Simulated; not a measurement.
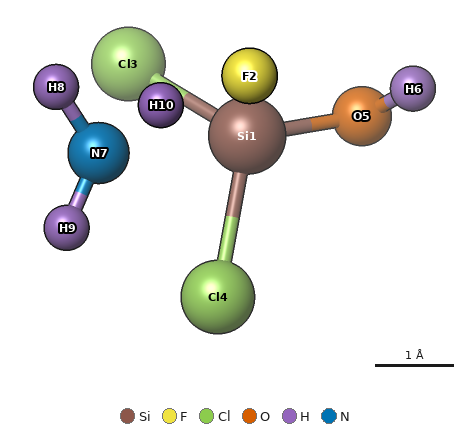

The structure as given in the input (ball-and-stick view, seen at a tilt; atoms are numbered from 1 in the order of the input).

Geometry relaxation of SiNH$_{4}$Cl$_{2}$OF (part 1 of 2)

System: SiNH$_{4}$Cl$_{2}$OF.
Method: RKS PBE/cc-pVDZ.

The input holds or restrains some coordinates. It belongs to a series of runs on one base structure; here: pulled along the bonds that form and break, towards end B. Figures and captions count atoms from 1; the log counts them from 0 in places.

The program's output:
```
The last accepted step is kept in [file] (removed where the run ends without a failure and the disk answers)
Engine: dft, aarch64-unknown-linux-gnu
Functional definition: PBE
  parameter kappa = 0.804
  parameter beta = 0.06672455060314922
  exchange = pbe_x(kappa = kappa, mu = beta*pi^2/3)
  correlation = pbe_c(beta = beta)
1467 factors; their error is unknown
mean field evaluation 1: about -39210.7835 eV, gradient 8.0e1 eV
mean field evaluation 2: about -39143.4821 eV, gradient 1.7e2 eV
mean field evaluation 4: about -39222.3868 eV, gradient 1.9e1 eV
mean field evaluation 8: about -39222.9694 eV, gradient 1.6e-1 eV
mean field evaluation 16: about -39222.8899 eV, gradient 2.3e-3 eV
mean field -39222.88990610 eV, -1441.4146178194 hartree, gradient 6.3e-5 eV, S^2 0.000000; 0 other end points of the search recorded, 0 dependent functions left out
the calculation of the forces begins
reference -39222.88993890 eV, -1441.4146190251 hartree; 38, 38 occupied and 78, 78 virtual orbitals, 1467 factors
relax step   1: F+E_penalty+E_count = -39222.88990610 eV  Δ(F+E_penalty+E_count) = +0.000e0 eV  max|allowed force component| = 4.782e0 eV/Å  E_restraint = 26.34590756 eV  max|allowed force component, restraints' pulls added| = 2.276e1 eV/Å  Δτ_max = 0.0000 Å  (29 SCF iters, accepted)
  distance Si 0 - N 6 = 2.1200 Å
  distance H 9 - F 1 = 1.2114 Å
  distance Si 0 - F 1 = 1.9400 Å
  distance H 9 - N 6 = 1.3332 Å
these checks for a lower state are left out or cut short: starts, cluster_reference, orbital_swaps, neighbouring_geometries, increment
1467 factors; their error is unknown
mean field -39222.70426931 eV, -1441.4077957932 hartree, gradient 8.0e-6 eV, S^2 0.000000; 0 other end points of the search recorded, 0 dependent functions left out
[... from here on the field's lines of each further geometry are left out, up to the last ...]
relax step   2: F+E_penalty+E_count = -39222.70426931 eV  Δ(F+E_penalty+E_count) = +1.856e-1 eV  max|allowed force component| = 4.094e0 eV/Å  E_restraint = 12.51845416 eV  max|allowed force component, restraints' pulls added| = 1.562e1 eV/Å  Δτ_max = 0.1946 Å  (37 SCF iters, accepted)
relax step   3: F+E_penalty+E_count = -39222.74041759 eV  Δ(F+E_penalty+E_count) = -3.615e-2 eV  max|allowed force component| = 3.492e0 eV/Å  E_restraint = 3.55445960 eV  max|allowed force component, restraints' pulls added| = 9.043e0 eV/Å  Δτ_max = 0.1949 Å  (36 SCF iters, accepted)
relax step   4: F+E_penalty+E_count = -39223.81698401 eV  Δ(F+E_penalty+E_count) = -1.077e0 eV  max|allowed force component| = 1.958e0 eV/Å  E_restraint = 0.22722568 eV  max|allowed force component, restraints' pulls added| = 2.483e0 eV/Å  Δτ_max = 0.1949 Å  (35 SCF iters, accepted)
relax step   5: F+E_penalty+E_count = -39224.67851740 eV  Δ(F+E_penalty+E_count) = -8.615e-1 eV  max|allowed force component| = 1.509e0 eV/Å  E_restraint = 0.01833628 eV  max|allowed force component, restraints' pulls added| = 1.040e0 eV/Å  Δτ_max = 0.1949 Å  (35 SCF iters, accepted)
relax step   6: F+E_penalty+E_count = -39225.18694362 eV  Δ(F+E_penalty+E_count) = -5.084e-1 eV  max|allowed force component| = 8.388e-1 eV/Å  E_restraint = 0.03383305 eV  max|allowed force component, restraints' pulls added| = 1.771e0 eV/Å  Δτ_max = 0.1996 Å  (33 SCF iters, accepted)
relax step   7: F+E_penalty+E_count = -39225.48479886 eV  Δ(F+E_penalty+E_count) = -2.979e-1 eV  max|allowed force component| = 8.516e-1 eV/Å  E_restraint = 0.02844385 eV  max|allowed force component, restraints' pulls added| = 1.208e0 eV/Å  Δτ_max = 0.1999 Å  (29 SCF iters, accepted)
relax step   8: F+E_penalty+E_count = -39225.74066184 eV  Δ(F+E_penalty+E_count) = -2.559e-1 eV  max|allowed force component| = 1.102e0 eV/Å  E_restraint = 0.02503000 eV  max|allowed force component, restraints' pulls added| = 6.102e-1 eV/Å  Δτ_max = 0.1948 Å  (34 SCF iters, accepted)
relax step   9: F+E_penalty+E_count = -39225.90526862 eV  Δ(F+E_penalty+E_count) = -1.646e-1 eV  max|allowed force component| = 1.136e0 eV/Å  E_restraint = 0.03740889 eV  max|allowed force component, restraints' pulls added| = 4.800e-1 eV/Å  Δτ_max = 0.1948 Å  (28 SCF iters, accepted)
relax step  10: F+E_penalty+E_count = -39226.02782119 eV  Δ(F+E_penalty+E_count) = -1.226e-1 eV  max|allowed force component| = 1.188e0 eV/Å  E_restraint = 0.06996824 eV  max|allowed force component, restraints' pulls added| = 1.372e0 eV/Å  Δτ_max = 0.1964 Å  (33 SCF iters, accepted)
relax step  11: F+E_penalty+E_count = -39226.13403991 eV  Δ(F+E_penalty+E_count) = -1.062e-1 eV  max|allowed force component| = 1.182e0 eV/Å  E_restraint = 0.05456711 eV  max|allowed force component, restraints' pulls added| = 1.182e0 eV/Å  Δτ_max = 0.1955 Å  (27 SCF iters, accepted)
relax step  12: F+E_penalty+E_count = -39226.23283143 eV  Δ(F+E_penalty+E_count) = -9.879e-2 eV  max|allowed force component| = 9.711e-1 eV/Å  E_restraint = 0.06458580 eV  max|allowed force component, restraints' pulls added| = 1.550e0 eV/Å  Δτ_max = 0.1928 Å  (36 SCF iters, accepted)
relax step  13: F+E_penalty+E_count = -39226.31770615 eV  Δ(F+E_penalty+E_count) = -8.487e-2 eV  max|allowed force component| = 1.078e0 eV/Å  E_restraint = 0.04546596 eV  max|allowed force component, restraints' pulls added| = 7.171e-1 eV/Å  Δτ_max = 0.2000 Å  (35 SCF iters, accepted)
relax step  14: F+E_penalty+E_count = -39226.37336771 eV  Δ(F+E_penalty+E_count) = -5.566e-2 eV  max|allowed force component| = 6.195e-1 eV/Å  E_restraint = 0.02722884 eV  max|allowed force component, restraints' pulls added| = 4.126e-1 eV/Å  Δτ_max = 0.1929 Å  (29 SCF iters, accepted)
the calculation of the forces begins
reference -39226.37951411 eV, -1441.5428585486 hartree; 38, 38 occupied and 78, 78 virtual orbitals, 1467 factors
relax step  15: F+E_penalty+E_count = -39226.37947973 eV  Δ(F+E_penalty+E_count) = -6.112e-3 eV  max|allowed force component| = 7.756e-1 eV/Å  E_restraint = 0.01672521 eV  max|allowed force component, restraints' pulls added| = 1.179e-1 eV/Å  Δτ_max = 0.0844 Å  (29 SCF iters, accepted)
  distance Si 0 - N 6 = 1.7997 Å
  distance H 9 - F 1 = 0.9375 Å
  distance Si 0 - F 1 = 2.8069 Å
  distance H 9 - N 6 = 2.2495 Å
1467 factors; their error is unknown
mean field evaluation 128: about -39226.4544 eV, gradient 1.2e-1 eV
```

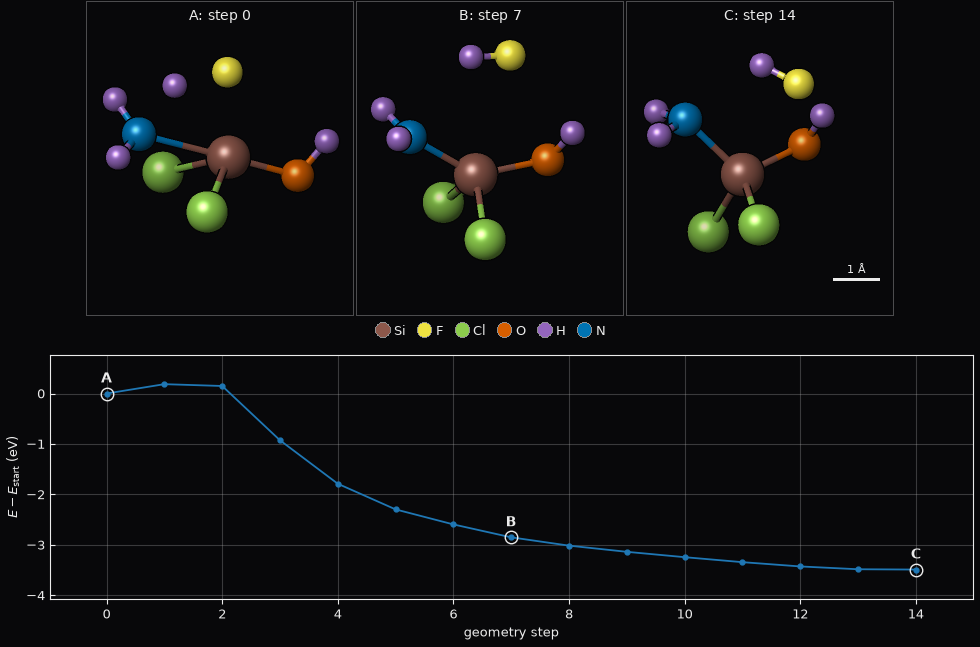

Frames of the restrained relaxation (ball-and-stick view, seen at a tilt) above the curves, on which the letters mark them (the first geometry is step 0 here and step 1 in the log).

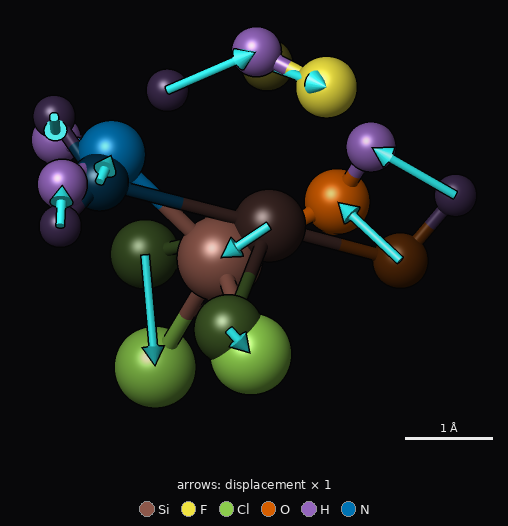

Start (faint) and end (solid) with the displacements as teal arrows, at true length (ball-and-stick view, seen at a tilt). The two geometries are laid on each other by the best rigid fit. The energy falls by 3.490 eV in 14 geometry steps. Largest force component: 4.8 eV/Å at the start, 0.78 eV/Å at the end. The largest move after the best rigid fit is that of Cl3, 1.32 Å. By element the largest moves are Cl 1.32 Å, H 1.24 Å, F 1.17 Å, O 1.03 Å, Si 0.70 Å, N 0.45 Å. Among the contacts that change: Si1–N7 2.120 → 1.800 Å, F2–H10 1.211 → 0.938 Å, Si1–Cl3 2.130 → 2.093 Å, N7–H8 1.060 → 1.031 Å. New bonds form: F2–H10 (1.21 → 0.94 Å). Among the angles that change: O5–Si1–N7 176.5° → 114.1°, Cl3–Si1–N7 67.1° → 109.0°, Cl4–Si1–N7 72.9° → 106.1°. (Atoms are counted from 1 in the order of the input.)

```
mean field -39226.37947973 eV, -1441.5428572852 hartree, gradient 1.8e-5 eV, S^2 0.000000; 1 other end points of the search recorded, 0 dependent functions left out
the calculation of the forces begins
reference -39226.37951411 eV, -1441.5428585486 hartree; 38, 38 occupied and 78, 78 virtual orbitals, 1467 factors
Total energy: -39226.37951411 eV, -1441.5428585486 hartree
Atom 0 at     0.415777     0.358724    -0.384220 Å, force     0.554704     0.463291     0.056391 eV/Å
Atom 1 at    -1.105728     0.192154     1.968618 Å, force    -0.759694    -0.271511     0.285390 eV/Å
Atom 2 at     1.716193     0.102442    -2.004007 Å, force    -0.086958    -0.018063    -0.006766 eV/Å
Atom 3 at    -1.272512     1.412805    -1.016311 Å, force     0.042132    -0.043717    -0.044543 eV/Å
Atom 4 at     0.115156    -1.201039     0.126260 Å, force     0.034228    -0.072417    -0.042471 eV/Å
Atom 5 at    -0.475792    -1.151908     0.914433 Å, force     0.022682     0.033039    -0.063785 eV/Å
Atom 6 at     1.215715     1.394693     0.850981 Å, force    -0.563609    -0.387855    -0.159518 eV/Å
Atom 7 at     2.242299     1.312593     0.799732 Å, force    -0.059737    -0.033693     0.050350 eV/Å
Atom 8 at     0.981917     2.387628     0.692359 Å, force     0.040666    -0.092684     0.000334 eV/Å
Atom 9 at    -0.315224     0.583807     2.285854 Å, force     0.775586     0.423609    -0.075381 eV/Å
Dipole moment:     0.281458     0.372345     0.600772 e Å
```

Trajectory as extended XYZ (Å, eV, eV/Å), 15 frames, from step=1 to step=15:
```
10
Properties=species:S:1:pos:R:3:forces:R:3 step=1 energy=-39222.88991
Si    0.0000    0.0000    0.0000    2.5392   3.2684   0.3730
F     0.0000    0.0000    1.9400   -1.0680  -2.0794  -1.1445
Cl    2.0086    0.0000   -0.7093    0.5248  -3.5360  -2.1066
Cl   -1.0032    1.7381   -0.7093   -1.7678  -0.9321  -0.8842
O    -0.7913   -1.3709   -0.5594   -0.5028  -0.4059   1.7956
H    -1.2459   -1.8365    0.2129    0.4322   0.4056  -1.0482
N     1.1118    1.6767    0.6685   -0.6504   0.2763   4.7815
H     1.9684    1.5363    1.2769    0.2348   1.0127  -1.5410
H     0.8112    2.6555    0.3943    0.4637  -0.9080   1.3222
H     0.6582    0.9927    1.7191   -0.2057   2.8983  -1.5478
10
Properties=species:S:1:pos:R:3:forces:R:3 step=2 energy=-39222.70427
Si    0.0592    0.0787   -0.1155    1.7891   2.3578   0.9166
F     0.0007   -0.0050    2.0883    0.0740  -0.1718  -1.0089
Cl    2.0335   -0.0530   -0.7512    0.9374  -3.3610  -2.1388
Cl   -1.0363    1.7377   -0.7315   -1.9864  -0.4588  -1.2458
O    -0.7812   -1.3529   -0.5478    0.1426   0.4475   1.4524
H    -1.2374   -1.8233    0.2100    0.4500   0.5488  -0.7089
N     1.1351    1.6916    0.5680   -0.2661  -0.4888   4.0944
H     1.9630    1.5523    1.2429   -0.6563   0.7445  -1.4999
H     0.8121    2.6619    0.4029    0.0670  -0.1591   0.9195
H     0.5691    0.9039    1.8676   -0.5513   0.5407  -0.7806
10
Properties=species:S:1:pos:R:3:forces:R:3 step=3 energy=-39222.74042
Si    0.1225    0.1700   -0.2332    0.7322   0.9330   1.3617
F     0.0044    0.0040    2.2355   -0.4234  -0.8394  -0.0363
Cl    2.0554   -0.1033   -0.7865    1.6485  -3.3965  -2.3437
Cl   -1.0712    1.7379   -0.7555   -2.2947   0.1506  -1.5957
O    -0.7669   -1.3293   -0.5297    0.8308   1.3521   0.8644
H    -1.2297   -1.8123    0.2055    0.4565   0.6983  -0.3403
N     1.1653    1.6984    0.4528    0.2655  -0.1845   3.4918
H     1.9396    1.5586    1.2196   -1.2091   0.5357  -1.7462
H     0.8064    2.6674    0.4118   -0.1982  -0.1328   0.8209
H     0.4919    0.8004    2.0134    0.1919   0.8836  -0.4765
10
Properties=species:S:1:pos:R:3:forces:R:3 step=4 energy=-39223.81698
Si    0.2052    0.2786   -0.2936    0.2099   0.0205   0.7460
F    -0.0217   -0.0313    2.3980   -0.9639  -1.7033   0.3391
Cl    2.1171   -0.2563   -0.8903    0.4504  -1.9581  -1.3420
Cl   -1.1715    1.7385   -0.8390   -1.1134  -0.1819  -1.0489
O    -0.7152   -1.2517   -0.5046    1.0780   1.5942   0.5547
H    -1.1985   -1.7592    0.1969    0.4910   0.8413  -0.1524
N     1.1985    1.7072    0.3887   -1.2156   0.2703   1.4785
H     1.8838    1.5742    1.1466    0.3655  -0.0585  -0.3220
H     0.7856    2.6620    0.4589   -0.1906  -0.6232   0.3630
H     0.4345    0.7298    2.1721    0.8888   1.7987  -0.6160
10
Properties=species:S:1:pos:R:3:forces:R:3 step=5 energy=-39224.67852
Si    0.2533    0.3404   -0.3022    0.0724  -0.2951  -0.0717
F    -0.0470   -0.0831    2.4319   -0.2174  -0.4601  -0.0333
Cl    2.1006   -0.4129   -1.0051   -0.2208  -0.4606  -0.5035
Cl   -1.2458    1.6865   -0.9514   -0.1597  -0.2301  -0.5307
O    -0.6365   -1.1678   -0.4793    0.7288   1.0403   0.6215
H    -1.1456   -1.6498    0.2147    0.3409   0.7147  -0.0628
N     1.1670    1.7296    0.4202    0.3613  -1.5094   1.4730
H     1.9470    1.5850    1.1119   -0.4714   0.0833  -0.9370
H     0.7359    2.6346    0.5354   -0.6300   0.5519   0.3006
H     0.3890    0.7293    2.2576    0.1958   0.5652  -0.2562
```

Time and hardware: the PBE/cc-pVDZ relaxation behind this (10 atoms in its input) needed 24 s of wall time on 4 threads of Arm Neoverse V2, with a peak memory of 0.19 GiB. The command was `dft run input.yaml --threads 4 --pin off --max-ram 5120MiB --backend cpu --events-out ev --progress --plain --runs-dir out`. The host was shared, so the time is rough. The program was a development build.
